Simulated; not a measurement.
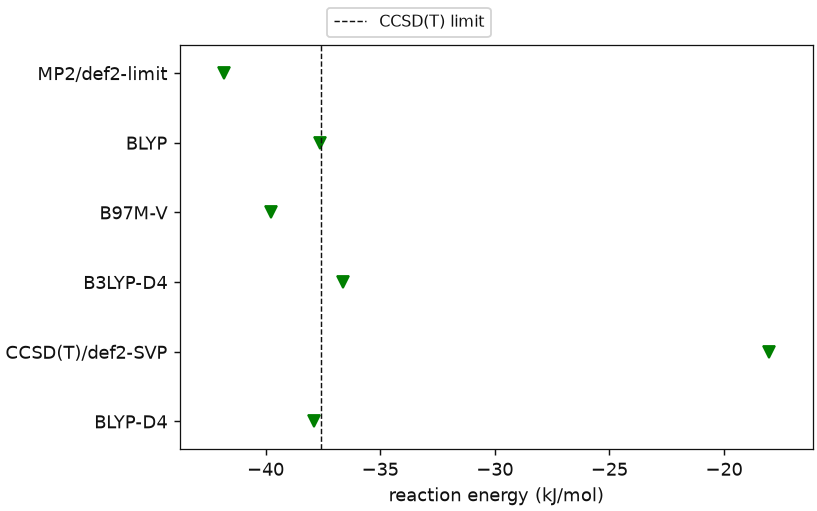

Electronic reaction energy of CH₇NSn (C[NH][SnH3]) + SiH₂S ([SiH]S) [singlet] → CH₄SSi (CS[SiH]) [singlet] + SnNH₅ ([NH2][SnH3]) (SMILES in brackets) at several levels (functionals in def2-TZVPP unless a basis is named), isolated molecules at PBE0-D4 triple-zeta geometries, minima by their frequencies, no zero-point or thermal terms. The line is frozen-core CCSD(T) at the basis limit (MP2 extrapolated from triple and quadruple zeta, plus CCSD(T) less MP2 in a smaller set). No dispersion term is added to BLYP. The distance of CCSD(T)/def2-SVP to the limit includes basis error. Core potentials past Kr.

Q: What do zero-point energy and temperature add?

A: Zero-point change 3.0 kJ/mol; at 298.15 K and 1 bar the CCSD(T) limit plus thermal terms gives an enthalpy of reaction of −34.2 and a free energy of −35.8 kJ/mol (harmonic PBE0-D4 modes, ideal gas).

Q: Which level comes closest to the line (CCSD(T) limit), and which misses most?

A: Closest BLYP (−37.6 kJ/mol), against −37.6 kJ/mol; farthest CCSD(T)/def2-SVP (−18.0 kJ/mol).

Caveats: outer-core shells are correlated without core-valence functions, which makes the correlated values less sure; spin-orbit coupling is left out, and with Sn it can shift these values.
